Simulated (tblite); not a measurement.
## CH$_{2}$OS$_{2}$: polarizability calculation

System: CH$_{2}$OS$_{2}$.
Method: GFN2-xTB, R-SCC (tblite 0.8.0).

The geometry comes from this level: GFN2-xTB.

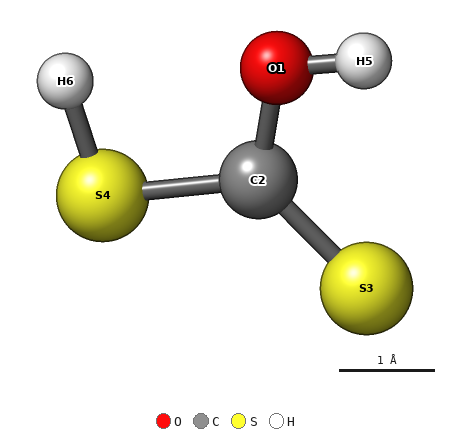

*The input geometry (ball-and-stick view, seen at a tilt; atoms are numbered from 1 in the order of the input).*

Bond lengths as drawn: C–O 1.33 Å, C–S 1.62 to 1.75 Å, H–O 0.97 Å and H–S 1.33 Å.

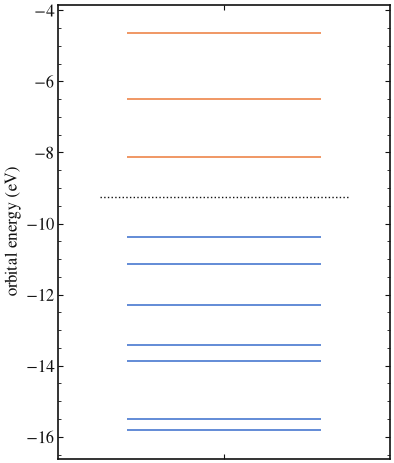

*Orbital energies near the frontier; the dotted line parts filled from empty levels, and levels within 0.02 eV of each other stand side by side.*

Highest filled −10.37 eV, lowest empty −8.12 eV, 2.25 eV apart.

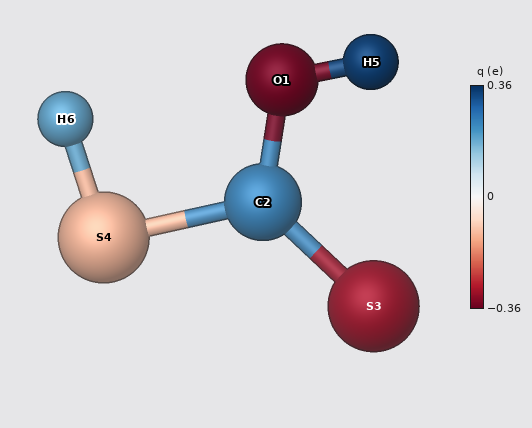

*Mulliken charges, as the colour of each atom (ball-and-stick view, seen on its broad side; atoms are numbered from 1 in the order of the input).*

By element: O −0.35, C +0.24, S −0.31 to −0.12 and H +0.20 to +0.34 e.

The input that produced these results follows, with the program's output.

**Input (xtb_job.py)**
```python
# GFN2-xTB finite-field polarizability
import json
import numpy as np
from tblite.interface import Calculator
from tblite.library import ffi
from tblite.interface import symbols_to_numbers

symbols = list(map(str, np.loadtxt("geom.xyz", skiprows=2, usecols=0, dtype=str, ndmin=1)))
numbers = np.array(symbols_to_numbers(symbols))
positions = np.loadtxt("geom.xyz", skiprows=2, usecols=(1, 2, 3), ndmin=2) / 0.529177210903

def dipole(field):
    calc = Calculator("GFN2-xTB", numbers, positions, charge=0, uhf=0)
    calc.set("verbosity", 0)
    calc.set("accuracy", 0.01)
    calc.add("electric-field", ffi.new("double[3]", list(field)))
    return calc.singlepoint()

F = 0.001  # field step, atomic units
result = dipole([0.0, 0.0, 0.0])
alpha = np.array([(dipole(F * v).get('dipole') - dipole(-F * v).get('dipole')) / (2 * F) for v in np.eye(3)])
print(f"E = {result.get('energy'):.8f} Eh")
print("polarizability tensor (bohr^3)")
for row in alpha:
    print("".join(f"{v:12.4f}" for v in row))
w = np.linalg.eigvalsh((alpha + alpha.T) / 2)
print("principal values", np.round(w, 3), " isotropic %.3f" % w.mean())
out = {k: np.asarray(result.get(k)).tolist() for k in ("energy", "gradient", "charges", "dipole", "orbital-energies", "orbital-occupations")}
out.update(symbols=symbols, positions=(positions * 0.529177210903).tolist(), alpha=alpha.tolist())
json.dump(out, open("results.json", "w"))
```

**File geom.xyz**
```
6

O      0.737080     0.425460    -0.593210
C      0.057410    -0.301650     0.293140
S      0.725250    -1.414610     1.268250
S     -1.650450     0.083340     0.280890
H      1.680450     0.198910    -0.572930
H     -1.549740     1.008550    -0.676140
```

Launched with:
```bash
python xtb_job.py
```

**Output**
```
E = -13.69854423 Eh
polarizability tensor (bohr^3)
     79.3088    -18.8610     10.2204
    -18.8609     61.4936    -18.1411
     10.2204    -18.1412     55.4558
principal values [39.398 57.568 99.293]  isotropic 65.419
```

**Summary**

- outcome: converged
- total energy: −13.698544 hartree
- basis functions: 28
- largest force: 0.029 eV/Å
- HOMO: −10.37 eV
- LUMO: −8.12 eV
- dipole moment: 3.60 D
- hardware: 1 thread of Intel Xeon @ 2.70GHz, 189 GiB of memory available, shared host
- peak memory: 0.067 GiB

Time and hardware: the tblite run behind this (6 atoms in its input) took 0.27 s on one thread of Intel Xeon at 2.7 GHz. The machine was shared with other jobs.
